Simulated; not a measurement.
# H$_{3}$NS$_{3}$Zn: what the fields show

Input

```
crystal:
  periodic: [false, false, false]
  atoms:
    - { symbol: "N", position_ang: [0.6226, 1.5773, -0.0552] }
    - { symbol: Zn, position_ang: [1.6206, 0.691, 0.9819] }
    - { symbol: S, position_ang: [1.0745, -1.2486, 0.9782] }
    - { symbol: S, position_ang: [0.2359, -2.0955, -0.715] }
    - { symbol: S, position_ang: [-1.7744, -1.635, 0.0078] }
    - { symbol: H, position_ang: [-0.345, 1.706, 0.4234] }
    - { symbol: H, position_ang: [0.3967, 1.314, -1.0392] }
    - { symbol: H, position_ang: [-1.7388, -0.3662, -0.6376] }
basis:
  gaussian: { orbitals: def2-SVP }
hamiltonian:
  xc: pbe0
  dispersion: d4
relax:
  f_tol: 0.015
  max_steps: 40
output:
  orbitals: {}
```

Launched as:

```sh
dft run input.yaml --threads 2 --pin off --max-ram 3072MiB --backend cpu --events-out ev --progress --plain --runs-dir out
```

The fields are those of the run's last geometry, not of the input's.

These are results of RKS PBE0-D4/def2-SVP, not measurements.

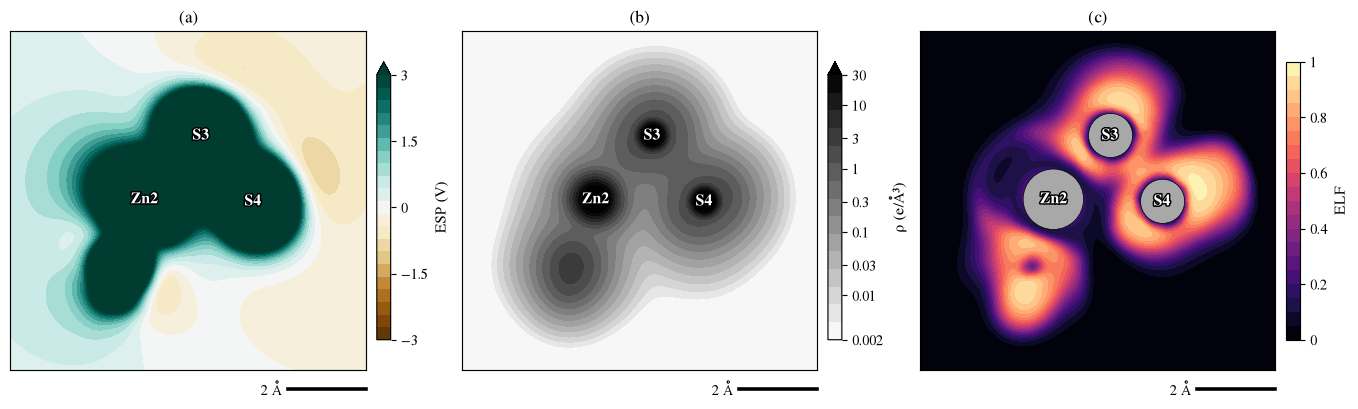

Figure 1. (a) molecular electrostatic potential; (b) electron density; (c) electron localisation function on the plane of atoms Zn2, S3 and S4. Grey discs cover the atomic cores in the ELF map.

Describe what can be read from this map.

- The section cuts through Zn and S sites.
- Zn–S (2.18 Å): the density is about 0.64 e/Å³ at the midpoint; the ELF peaks at about 0.85 in the valence shell of S, 0.9 Å from its nucleus, and is about 0.60 at the midpoint.
- S–S (2.14 Å): ρ at the midpoint is about 0.81 e/Å³; the ELF peaks at about 0.80 between the atoms: a shared electron pair.
- The ELF also peaks beside S4 and S3, away from the bonds: lone-pair regions.
- In this plane, outside the dense part of the molecule, the potential is most negative (−0.9 V) near S4.

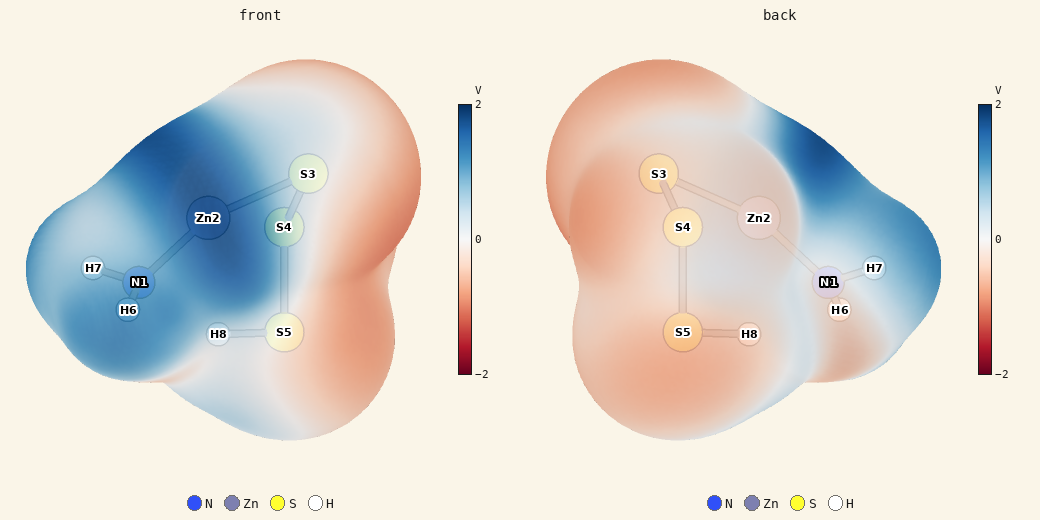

Figure 2. The electrostatic potential painted on the density surface at 0.001 e/bohr³, seen from the front and from behind; the colour scale runs from red (negative) to blue (positive).

Which sites attract a positive test charge, and which a negative one?

A positive charge is drawn to the negative regions and a negative charge to the positive ones. The most negative region (about −1.0 V) lies over S3, the most positive (about +1.8 V) over Zn2.

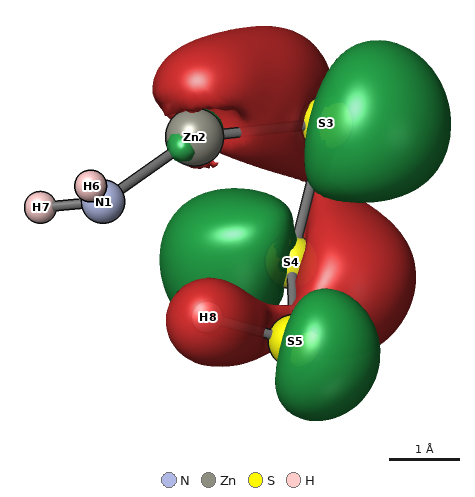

Figure 3. The HOMO at ±0.08 Å⁻³ᐟ² (green and red are the two phases), seen at a tilt.

What is the character of this orbital?

It lies mainly on S4 (about 45 %), S3 (about 40 %), S5 (about 10 %) and Zn2 (about 5 %); π-antibonding (π*) across S4–S3. Its energy is −6.57 eV.

Cost: the PBE0-D4/def2-SVP relaxation behind this (8 atoms in its input) took 60 s (wall time) on 2 threads of Intel Xeon Platinum 8488C (Sapphire Rapids), with a peak memory of 0.33 GiB. The host was shared, so the time is rough. The program was a development build.
